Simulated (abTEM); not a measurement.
# Rocking curve of the 100 reflection of CsPbBr₃

CsPbBr₃, cubic, space group Pm3̄m (No. 221), with a = 5.969 Å. A beam of 300 keV electrons is tilted in steps through the Bragg condition of 100 (1.0 on the axis, a tilt of 1.65 mrad), in a multislice simulation (abTEM) with the atoms at rest. It is also turned 55 mrad off the zone axis [001], so that at the Bragg condition 71 % or more of the intensity stays in the row of reflections through the direct beam and 100.

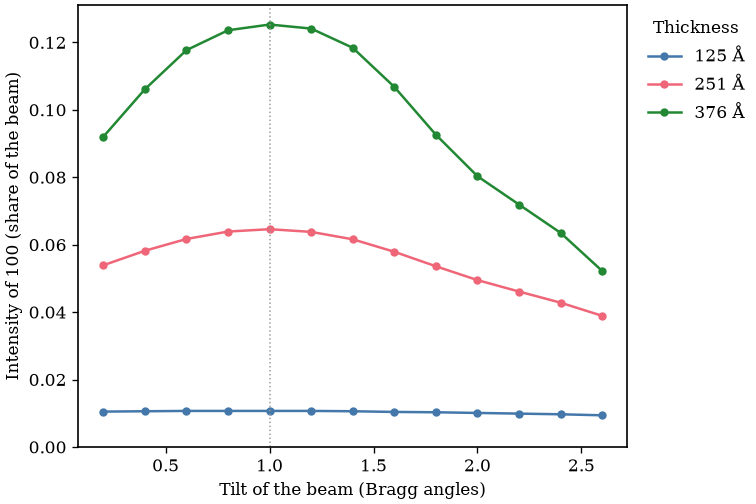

Behind 125 Å the curve is nearly flat, at about 1.1 %. Behind 376 Å the highest value shown is 13 %, at 0.8, 1.0 and 1.2 Bragg angles.

Cost of the run (abTEM, rocking curves, CsPbBr3): 17 s of wall time on 1 thread of Intel Xeon Platinum 8581C at 2.10GHz (Emerald Rapids), shared host.
